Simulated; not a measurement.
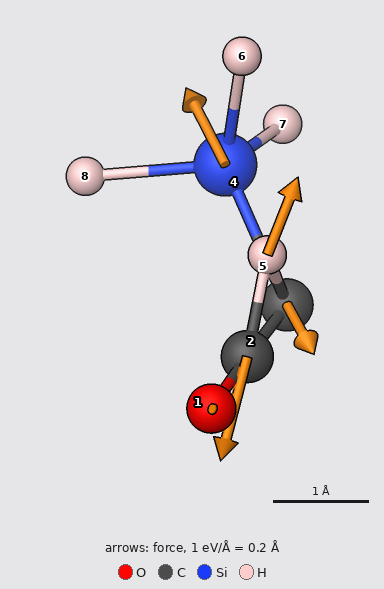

Starting geometry of C2H4OSi with the computed forces as orange arrows. A ball-and-stick model, seen from a free direction.

The run was meant to prepare an end point of a later path (hydrogen shift) calculation, from a guessed geometry; whether the relaxed structure still is that end point isn't judged here.

Level of theory: RKS PBE-D4/6-31G*. (no spin polarisation; force threshold 0.02 eV/Å; at most 50 steps)

Is this structure relaxed? If not, where do the atoms go?

It isn't relaxed: the largest force vector, on a C atom, is 5.76 eV/Å. The final displacements have little in common with the starting forces (cosine between the two patterns 0.20). The energy falls by 3.461 eV in 13 accepted moves (14 points after the start). Largest force component: 5 eV/Å at the start, 0.018 eV/Å at the end. The line search rejected the trial step at point 8 of the run, counted from 0. The atom that moves furthest after the best rigid fit is an H atom (1.30 Å). By element the largest moves are H 1.30 Å, O 0.83 Å, C 0.80 Å, Si 0.20 Å. Some distances before and after: C–H 1.090 → 2.074 Å, H–Si 1.970 → 2.613 Å, C–H 1.270 → 1.095 Å, C–Si 1.698 → 1.864 Å. Bonds break: C–H (1.09 → 2.07 Å). Bond angles that change, for instance: C–C–H 49.9° → 117.8°, Si–C–H 81.8° → 121.9°, H–Si–H 106.0° → 109.2°. Cost: 34 s on 1 thread of Arm Neoverse V1, with other jobs on the host, peak memory 0.13 GiB.
